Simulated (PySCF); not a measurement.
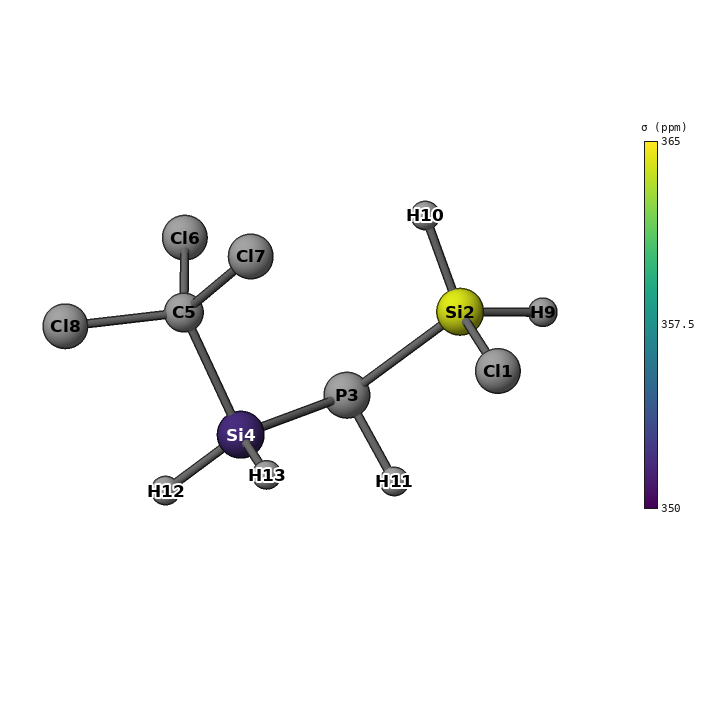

Atoms are coloured by their isotropic NMR shieldings (Si only, the others grey). The geometry was computed by an optimisation with GFN2-xTB. No frequency run is at hand to confirm it as a minimum. Properties computed with GIAO PBE0/pcSseg-1 NMR shielding, non-relativistic, gas phase (PySCF 2.14.0).

List the isotropic NMR shieldings of the Si atoms.

```json
{"atom": "Si2", "σ (ppm)": "364.1"}
{"atom": "Si4", "σ (ppm)": "351.9"}
```

The geometry is semi-empirical. Around P, Si such bond lengths and angles can be off by a tenth of an ångström or more and by several degrees, and values that hang on the shape move with them.

Time and hardware: the PBE0/pcSseg-1 NMR shielding run behind this (13 atoms in its input) took 75 s (wall time) on one thread of Arm Neoverse N1, with a peak memory of 0.87 GiB. The host was shared with other jobs, which can slow a run.
